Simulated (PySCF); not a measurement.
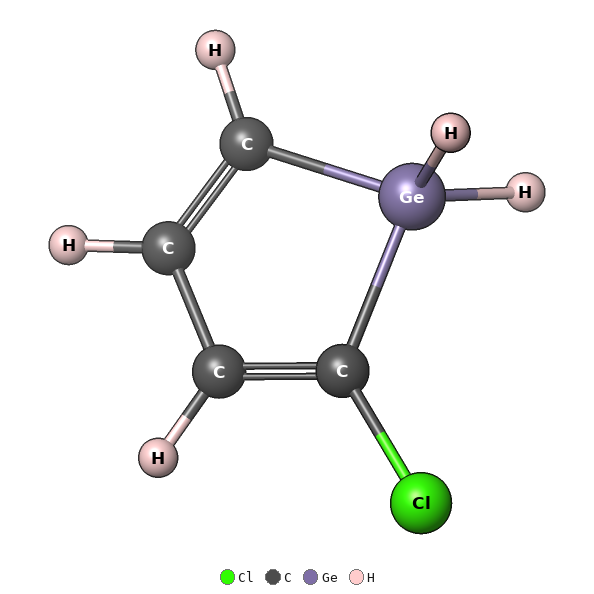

The computed structure is the end point of a PBE0-D3(BJ)/def2-SVP optimisation. No frequency run is at hand to confirm it as a minimum. Program: PySCF 2.14.0.

Compare HOMO–LUMO gap (eV), HOMO energy (eV), dipole (D) at these levels: B3LYP/def2-SVPD; BHandHLYP/def2-SVPD; CAM-B3LYP/def2-SVPD; LC-wPBE/def2-SVPD; PBE/def2-SVPD; PBE0/6-31G*; PBE0/def2-SVP; PBE0/def2-SVPD; PBE0/def2-TZVP; ωB97X-D/def2-SVPD.

```tsv
level	HOMO–LUMO gap (eV)	HOMO energy (eV)	dipole (D)
B3LYP/def2-SVPD	4.57	−6.48	1.62
BHandHLYP/def2-SVPD	6.82	−7.54	1.77
CAM-B3LYP/def2-SVPD	7.30	−7.93	1.71
LC-wPBE/def2-SVPD	9.71	−9.27	1.79
PBE/def2-SVPD	3.10	−5.69	1.50
PBE0/6-31G*	5.07	−6.45	1.72
PBE0/def2-SVP	5.00	−6.57	1.41
PBE0/def2-SVPD	4.97	−6.71	1.65
PBE0/def2-TZVP	4.96	−6.63	1.54
ωB97X-D/def2-SVPD	8.49	−8.48	1.73
```

Run times: 10 timed runs behind this (inputs of 11 atoms) took 14 to 86 s of wall time each (median 64 s), on one thread of Arm Neoverse V2. The hosts were shared with other jobs, which can slow a run.
